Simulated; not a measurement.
Ta$_{2}$AlF$_{3}$: single-point calculation

System: Ta$_{2}$AlF$_{3}$ (P4/mmm, 6 atoms in the cell).
Method: DFT, PBE, plane waves, PAW, no spin polarisation.

The structure was made by a generator, so it may or may not be a known phase. Figures and captions count atoms from 1; the log counts them from 0 in places.

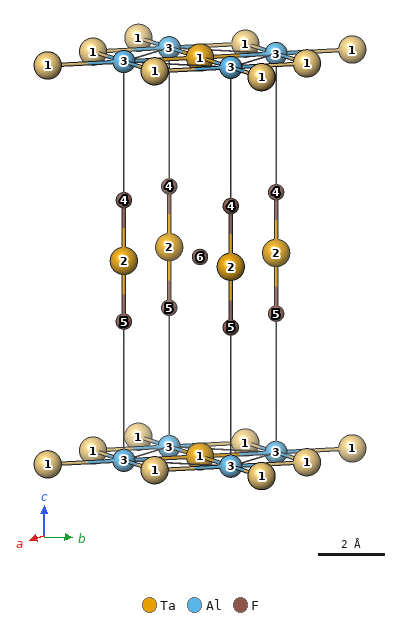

**Figure 1.** The structure (ball-and-stick view of the cell of the calculation, seen slightly off an axis; neighbours outside the cell are drawn fainter; atoms are numbered from 1 in the order of the input).

Input file:
```yaml
crystal:
  lattice:
    - [3.544596944, 0.0, 0.0]
    - [0.0, 3.544596944, 0.0]
    - [0.0, 0.0, 12.2770787158]
  atoms:
    - { symbol: Ta, position: [0.5, 0.5, 0.0] }
    - { symbol: Ta, position: [0.0, 0.0, 0.5] }
    - { symbol: Al, position: [0.0, 0.0, 0.0] }
    - { symbol: F, position: [0.0, 0.0, 0.6521494176] }
    - { symbol: F, position: [0.0, 0.0, 0.3478505824] }
    - { symbol: F, position: [0.5, 0.5, 0.5] }
basis:
  ecutwfc: 420
  precision: f64
kpoints:
  mp_grid: { grid: [10, 10, 4] }
hamiltonian:
  xc: pbe
scf:
  occupations: { method: gaussian, width: 0.1 }
  eigensolver: { kind: davidson }
output:
  forces: true
  eigenvalues: true
  stress: true
```

Machine: 1 thread of Intel Xeon @ 2.70GHz, 189 GiB of memory available, shared host.

Run as:
```bash
dft run input.yaml --threads 1 --pin off --max-ram 2560MiB --backend cpu --events-out ev --progress --plain --runs-dir out
```

What the program printed:
```
Engine: dft, x86_64-unknown-linux-gnu
Pseudopotentials: kind: paw
Pseudopotential: Ta, paw, valence charge 13, recommended cutoff 420 eV (normal), Ta.paw
Pseudopotential: Al, paw, valence charge 3, recommended cutoff 420 eV (normal), Al.paw
Pseudopotential: F, paw, valence charge 7, recommended cutoff 420 eV (normal), F.paw
Functional definition: PBE
  parameter kappa = 0.804
  parameter beta = 0.06672455060314922
  exchange = pbe_x(kappa = kappa, mu = beta*pi^2/3)
  correlation = pbe_c(beta = beta)
Crystal: 6 atoms, lattice volume = 154.251 Å³
Basis set: ecut = 420 eV, 2997 PW (Γ), exchange–correlation on 48×48×180 points (8 copies of the dense FFT grid, shifted against one another)
Bands: 31, of which v1, the nominal top of the filled ones, is band 25 counted from 1 (24 counted from 0)
Symmetry: 16 space group operations
Space group: P4/mmm (ITA 123), of the structure as read, at distance tolerance 5.4e-5 Å
k-points: 63 of 400
Non-local potential: Ta, projectors of the file, l = 0: 3, l = 1: 2, l = 2: 2, l = 3: 1
Non-local potential: Al, projectors of the file, l = 0: 2, l = 1: 2, l = 2: 1
Non-local potential: F, projectors of the file, l = 0: 2, l = 1: 2, l = 2: 1
PAW form: soft (Blöchl's): semilocal exchange-correlation on the pseudo side does not see the compensation charge
PAW one-centre angular grid: Ta, 590 points (default); XC on 64 Gauss nodes
PAW one-centre angular grid: Al, 110 points (default); XC on 64 Gauss nodes
PAW one-centre angular grid: F, 110 points (default); XC on 64 Gauss nodes
Initial density: superposition of atomic densities (neutral atoms: chi_scale 0, normalization atom), corrected by the library's trained network
Initial wavefunctions: pseudopotential atomic-orbital guess
Functional: x = pbe(κ = 0.804, μ = 0.2195149727645171), c = pbe(β = 0.06672455060314922)
SCF iter   1: F=—  HF=-22823.214205 eV  |F-HF|=—  |Δ(HF+E_count)|=         —  Δρ=1.23e-2  dr2=1.59e0  ethr=1.77e-3  ⟨swp⟩=5.4  Hψ=8480  notcnv=0
preconditioner: auto → LDOS  [metal: Δε(μ)=0.011 eV  Ē_g=6.120 eV  σ=0.100 eV  W_gap=0.06  n_scr=28 (ndim 8)  ℏωp=15.8 eV  f_vac=0.289  D(μ)=5.40/eV (n_scr^D=40)  β→1.0]
iter 2 solved again at ethr=7.10e-5 eV; its pass at ethr=1.77e-3 eV (dr2=3.55e-2 eV) is discarded
SCF iter   2: F=—  HF=-22823.159648 eV  |F-HF|=—  |Δ(HF+E_count)|=   5.46e-2  Δρ=4.74e-3  dr2=3.78e-2  ethr=7.10e-5  ⟨swp⟩=4.1  Hψ=7709  notcnv=0
SCF iter   3: F=—  HF=-22823.156888 eV  |F-HF|=—  |Δ(HF+E_count)|=   2.76e-3  Δρ=1.41e-3  dr2=8.43e-3  ethr=7.10e-5  ⟨swp⟩=3.0  Hψ=4031  notcnv=0
SCF iter   4: F=—  HF=-22823.156568 eV  |F-HF|=—  |Δ(HF+E_count)|=   3.20e-4  Δρ=5.93e-4  dr2=3.43e-4  ethr=1.69e-5  ⟨swp⟩=3.0  Hψ=3713  notcnv=0
SCF iter   5: F=—  HF=-22823.156551 eV  |F-HF|=—  |Δ(HF+E_count)|=   1.70e-5  Δρ=1.79e-4  dr2=3.91e-5  ethr=6.87e-7  ⟨swp⟩=4.2  Hψ=4574  notcnv=0
SCF iter   6: F=—  HF=-22823.156631 eV  |F-HF|=—  |Δ(HF+E_count)|=   8.02e-5  Δρ=7.51e-5  dr2=6.35e-6  ethr=7.82e-8  ⟨swp⟩=3.3  Hψ=4161  notcnv=0
SCF iter   7: F=—  HF=-22823.156638 eV  |F-HF|=—  |Δ(HF+E_count)|=   6.86e-6  Δρ=2.17e-5  dr2=4.79e-7  ethr=1.27e-8  ⟨swp⟩=4.1  Hψ=4235  notcnv=0
SCF iter   8: F=-22823.156638 eV  HF=-22823.156638 eV  |F-HF|=1.00e-8  |Δ(HF+E_count)|=   4.94e-7  Δρ=6.73e-6  dr2=5.52e-8  ethr=9.58e-10  ⟨swp⟩=4.3  Hψ=4443  notcnv=0
the search or the solves at the SCF's close seem to have found levels that the self-consistency loop had missed (the run counts 1). By its estimate they hold under 1e-12 electrons; where the run keeps them, the occupations were computed again with them
SCF 1 converged in 8 iterations: F = -22823.156638 eV  dr2 = 5.52e-8
  Residual-converged pass: ⟨swp⟩=4.3  Hψ=5366  notcnv=0  max |occ|·‖R‖ = 6.7e-6 eV (tolerance 6.7e-6 eV)  dr2=5.55e-8  dr2_onsite=2.55e-9  max |Δocc| = 2.7e-9
  greatest PAW one-centre occupation: 0.999 electrons in one spin orbital (limit 2), on the Ta atom at site 1 (counted from 0), in its partial waves of l = 0
SCF converged after 8 iterations
Free energy (F): -22823.156638 eV
Harris-Foulkes:  -22823.156638 eV  (|F-HF|=1.00e-8)
Internal energy: -22823.130858 eV  (E = F + TS)
E sigma→0 (E₀):  -22823.143748 eV
Entropy (-TS):   -0.025780 eV (-4.297 meV/atom)
Fermi energy:    4.279387 eV
--- Per-component energies (eV) ---
  E_band       = -784.061017
  E_kinetic    = 1362.436745
  E_local      = -6623.950589  (includes V_loc(G=0)·N_el)
  E_nonlocal   = 259.647884
  E_hartree    = 2688.215047
  E_xc         = -708.414834
  E_vxc        = -733.289339  (∫ρ·V_xc dr)
  E_paw        = -17860.729819  (= ΣΔE_a)
  E_vpaw       = -425.348345  (= ΣTr[D̂ρ^β])
  E_aug_tail   = 0.006414  (compensation charges beyond the density's cutoff)
  E_ewald      = -1940.341707
  E_smearing   = -0.025780  (= −TS)
  E_closure    = -0.000000  (closes the sum)
  Σ components = -22823.156638   (vs F -22823.156638, Δ=0.00e0)
--- Forces (eV/Å), atoms counted from 1 ---
  atom   1  Ta     0.00000000    -0.00000000     0.00000000
  atom   2  Ta     0.00000000     0.00000000     0.00000000
  atom   3  Al    -0.00000000     0.00000000     0.00000000
  atom   4  F      0.00000000     0.00000000     0.00371428
  atom   5  F      0.00000000     0.00000000    -0.00371428
  atom   6  F      0.00000000     0.00000000     0.00000000
  max |Σ_I F_I| component: 9.42e-30 eV/Å
--- Stress (GPa, compression-positive) ---
       -0.003076       0.000000       0.000000
        0.000000      -0.003076       0.000000
        0.000000       0.000000       0.047081
  P = ⅓ Tr σ = 0.0136 GPa (0.136 kbar)
--- Band table (eV; the first three rows and the last of 63) ---
  k-point 0: bands = ["-66.1607", "-63.7102", "-33.2673", "-32.3859", "-32.3859", "-30.7372", "-29.9331", "-29.9331", "-21.2710", "-20.9189", "-20.2399", "-3.9500", "-2.6966", "-2.5912", "-2.5912", "-2.4190", "-2.4190", "-2.1434", "-1.7062", "-1.7062", "-1.7062", "1.9391", "2.1365", "2.7506", "3.7658", "4.1881", "4.8275", "5.4078", "5.6045", "5.6045", "5.7094"]
  k-point 1: bands = ["-66.1607", "-63.7102", "-33.2673", "-32.3859", "-32.3859", "-30.7372", "-29.9331", "-29.9331", "-21.2710", "-20.9189", "-20.2399", "-3.9490", "-2.7016", "-2.5912", "-2.5912", "-2.4191", "-2.4191", "-2.1423", "-1.7062", "-1.7062", "-1.7023", "1.9391", "2.1362", "2.7506", "3.7585", "4.1921", "4.8275", "5.4078", "5.6051", "5.6051", "5.7088"]
  k-point 2: bands = ["-66.1607", "-63.7102", "-33.2673", "-32.3859", "-32.3859", "-30.7371", "-29.9331", "-29.9331", "-21.2710", "-20.9189", "-20.2399", "-3.9481", "-2.7066", "-2.5912", "-2.5912", "-2.4192", "-2.4192", "-2.1412", "-1.7061", "-1.7061", "-1.6979", "1.9391", "2.1360", "2.7506", "3.7513", "4.1958", "4.8275", "5.4078", "5.6057", "5.6057", "5.7080"]
  k-point 62: bands = ["-66.1561", "-63.7052", "-33.2531", "-32.4607", "-32.4607", "-30.7215", "-30.0228", "-30.0228", "-21.2021", "-20.8812", "-20.1993", "-3.8800", "-3.1745", "-3.1745", "-2.8477", "-2.8477", "-1.9025", "-1.9025", "-1.8725", "-1.7283", "-0.0645", "3.9070", "3.9070", "4.2931", "4.4519", "4.4519", "4.9439", "4.9439", "5.2304", "5.7838", "6.8982"]
```

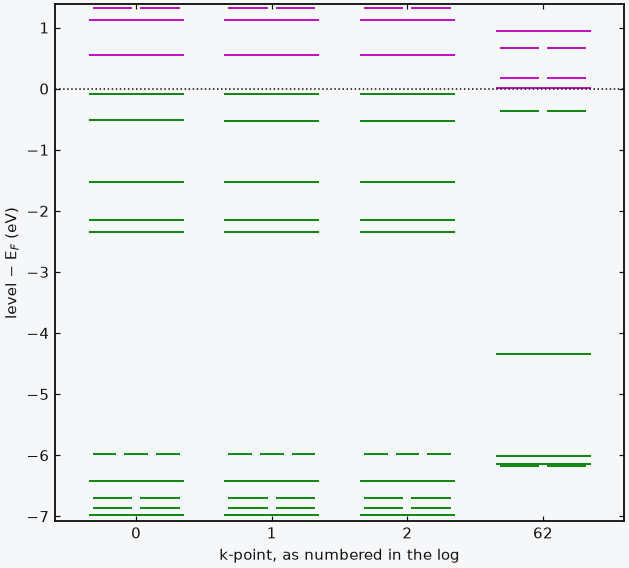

**Figure 2.** Kohn–Sham levels near the Fermi level (dotted) at the few k-points that the log prints; levels within 0.02 eV of each other stand side by side. The system is metallic on the full mesh.

Key numbers:

```json
{"quantity": "outcome", "value": "converged"}
{"quantity": "space group (tolerance 0.01 Å)", "value": "P4/mmm (123)"}
{"quantity": "electrons treated", "value": "50"}
{"quantity": "free energy", "value": "−22823.1566 eV"}
{"quantity": "Fermi energy", "value": "4.279 eV"}
{"quantity": "gap on the k-point mesh", "value": "none (metallic)"}
{"quantity": "pressure", "value": "0.01 GPa"}
{"quantity": "largest force (length of the vector)", "value": "0.004 eV/Å"}
{"quantity": "wall time", "value": "20 s"}
{"quantity": "peak memory", "value": "0.5 GiB"}
```

Notes:

Settings chosen away from the usual ones: scf.eigensolver.kind set to davidson; basis.precision set to f64. Spin–orbit coupling is left out, which matters for Ta.
